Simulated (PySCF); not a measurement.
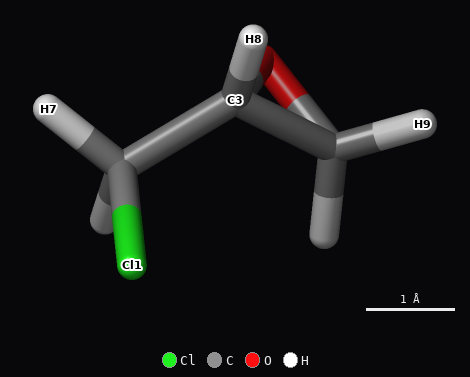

The structure (stick view, seen at a tilt; atoms are numbered from 1 in the order of the input). Bond lengths as drawn: C–C 1.47 to 1.51 Å, C–Cl 1.78 Å, C–H 1.08 to 1.09 Å and C–O 1.39 to 1.40 Å.

# NMR shielding calculation, with input and output: C$_{3}$H$_{5}$ClO

System: C$_{3}$H$_{5}$ClO (alpha-epichlorohydrin), SMILES ClC[C@H]1CO1.
Method: GIAO PBE0/pcSseg-1 NMR shielding, non-relativistic, gas phase (PySCF 2.14.0).

The geometry comes from this level: GFN2-xTB. Figures and captions count atoms from 1; the log counts them from 0 in places.

## Input
```
{"job": {"kind": "nmr", "xc": "PBE0", "basis": "pcSseg-1", "pop": false}, "charge": 0, "multiplicity": 1}
Cl     1.990290     1.356945    -0.046220
C      1.192531    -0.231175    -0.197580
C     -0.136731    -0.195708     0.510542
C     -1.335291     0.292429    -0.176278
O     -1.119193    -1.070914     0.048973
H      1.058999    -0.438534    -1.259417
H      1.857772    -0.971788     0.246312
H     -0.080051    -0.086192     1.590963
H     -2.133171     0.745818     0.399862
H     -1.259625     0.617737    -1.207269
```

The first line tells a small driver script what to run in PySCF; the rest is the geometry in Å.

Machine: 1 CPU thread, shared host.

Run as:
```bash
OMP_NUM_THREADS=1 python <driver script> task.json out
```

## Output
```
coarse grid: 9072 points
cycle   1  E = -652.1994922970  dE =  7.359e-01  |g| = 5.234e-01  |ddm| = 2.776e+00
cycle   2  E = -652.1243689917  dE =  7.512e-02  |g| = 8.374e-01  |ddm| = 1.034e+00
cycle   3  E = -652.2520945530  dE = -1.277e-01  |g| = 6.668e-02  |ddm| = 6.660e-01
cycle   4  E = -652.2529667451  dE = -8.722e-04  |g| = 2.088e-02  |ddm| = 8.195e-02
cycle   5  E = -652.2530484767  dE = -8.173e-05  |g| = 5.853e-03  |ddm| = 2.541e-02
cycle   6  E = -652.2530545730  dE = -6.096e-06  |g| = 2.466e-03  |ddm| = 6.371e-03
final grid: 83440 points
cycle   7  E = -652.2928777538  dE = -2.332e-05  |g| = 1.066e-02  |ddm| = 1.886e-02
cycle   8  E = -652.2928482666  dE =  2.949e-05  |g| = 1.668e-02  |ddm| = 1.526e-02
cycle   9  E = -652.2928972268  dE = -4.896e-05  |g| = 1.264e-03  |ddm| = 1.014e-02
cycle  10  E = -652.2928975212  dE = -2.944e-07  |g| = 2.480e-04  |ddm| = 1.150e-03
cycle  11  E = -652.2928975342  dE = -1.305e-08  |g| = 5.923e-05  |ddm| = 2.199e-04
cycle  12  E = -652.2928975350  dE = -7.258e-10  |g| = 2.150e-05  |ddm| = 6.409e-05
```

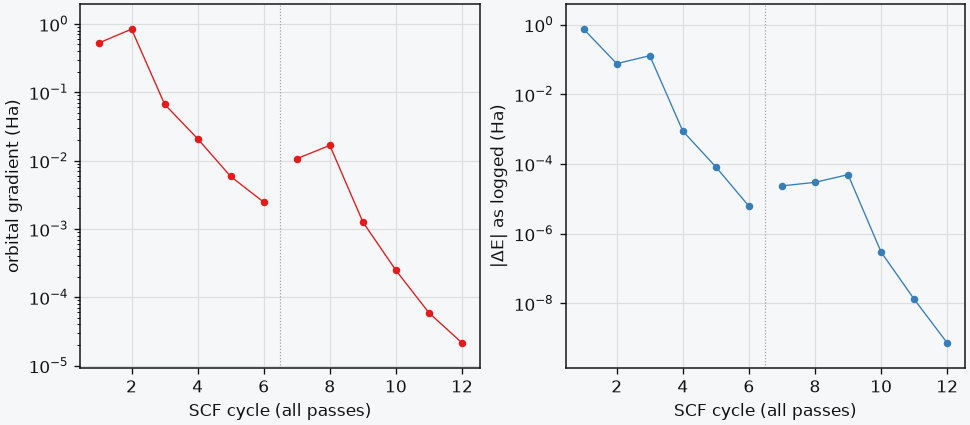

Convergence of the self-consistent field: orbital gradient and size of the energy change against the SCF cycle. The dotted line marks the change from a coarse to the final integration grid. The first 6 cycles use a coarse grid, the final grid takes over at cycle 7, and the field converges after 12 cycles in all.

```
converged SCF energy = -652.2928975350

GIAO shielding tensors (ppm)
atom      isotropic    diamagn.    paramagn.     s11        s22        s33       span
  0 Cl     887.312    1145.811    -258.499    739.728    830.109   1092.098    352.371
  1 C      134.287     245.876    -111.588    107.384    135.876    159.602     52.218
  2 C      136.928     248.316    -111.389     79.221    147.174    184.388    105.167
  3 C      141.736     250.712    -108.976     97.502    145.826    181.881     84.380
  4 O      306.973     394.870     -87.897    154.177    355.844    410.898    256.721
  5 H       28.833      28.991      -0.158     23.228     29.060     34.212     10.983
  6 H       27.552      28.233      -0.680     21.638     27.571     33.448     11.810
  7 H       28.876      29.663      -0.787     22.330     27.839     36.459     14.129
  8 H       29.087      29.104      -0.017     23.975     25.923     37.362     13.387
  9 H       29.417      29.944      -0.527     24.979     27.347     35.924     10.944
```

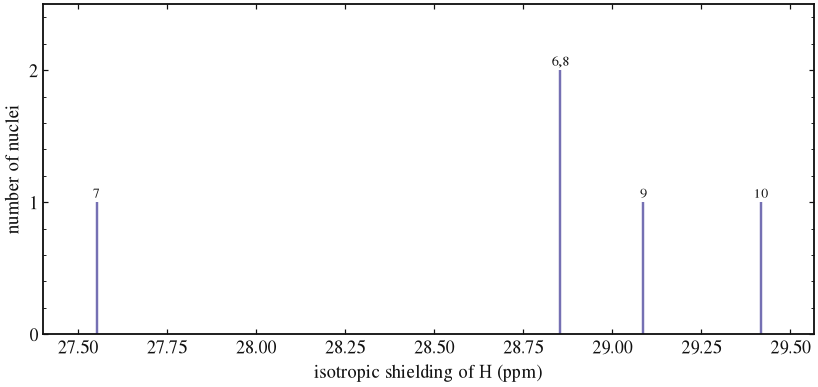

Isotropic shieldings of the hydrogen nuclei in this fixed geometry, labelled by atom number; shielding grows to the right, so chemical shift grows to the left. The least shielded is H7 (27.6 ppm), the most shielded H10 (29.4 ppm).

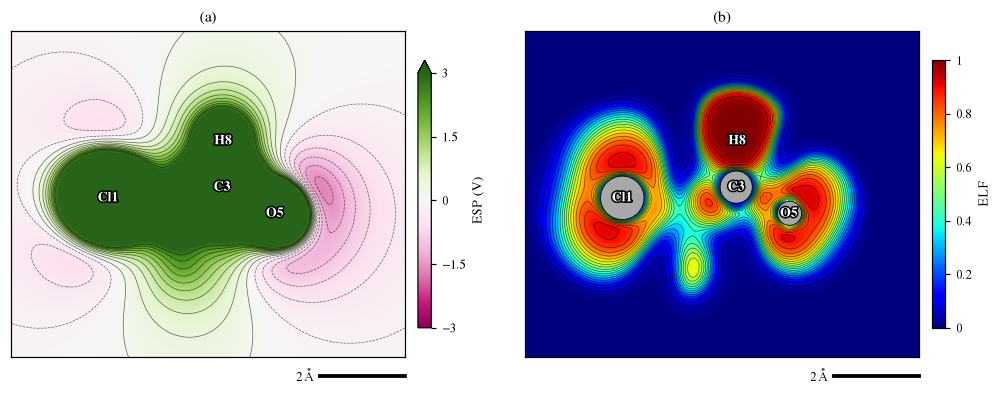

(a) molecular electrostatic potential; (b) ELF on the plane of atoms O5, C3 and H8. Grey discs, where drawn, cover atomic cores. The section cuts through Cl, C, O and H sites. C–O (1.39 Å): the ELF peaks at about 0.80 between the atoms (a shared but strongly polarised pair).

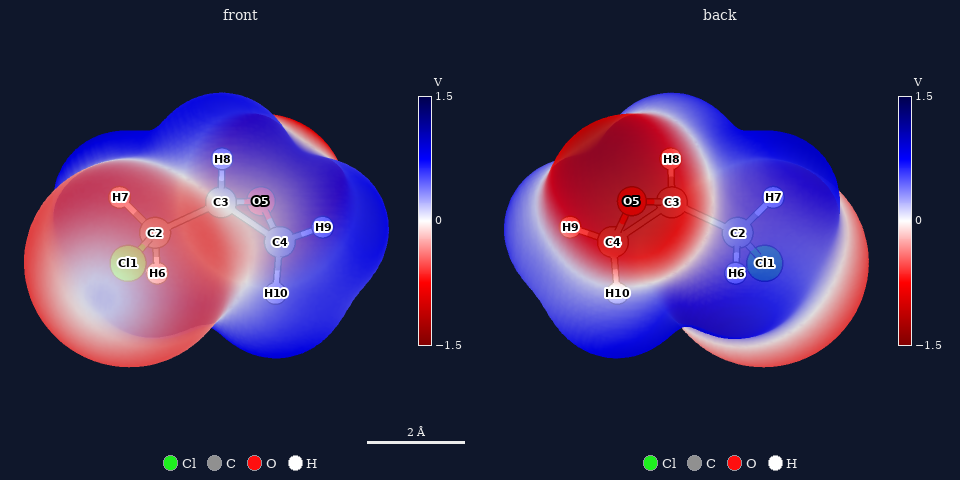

The molecular electrostatic potential painted on the density surface at 0.001 e/bohr³, seen face on and from behind; the colour scale runs from red (negative) to blue (positive).

## Key numbers

- outcome: converged
- total energy: −652.292898 hartree
- HOMO: −8.15 eV
- LUMO: 0.68 eV
- dipole moment: 0.41 D
- isotropic shielding, Cl: 887.3 ppm
- isotropic shielding, C: 134.3 to 141.7 ppm
- isotropic shielding, O: 307.0 ppm
- isotropic shielding, H: 27.6 to 29.4 ppm
- wall time: 9.2 s
- peak memory: 0.52 GiB

Hardware used: one thread of Arm Neoverse V1. The machine was shared with other jobs.
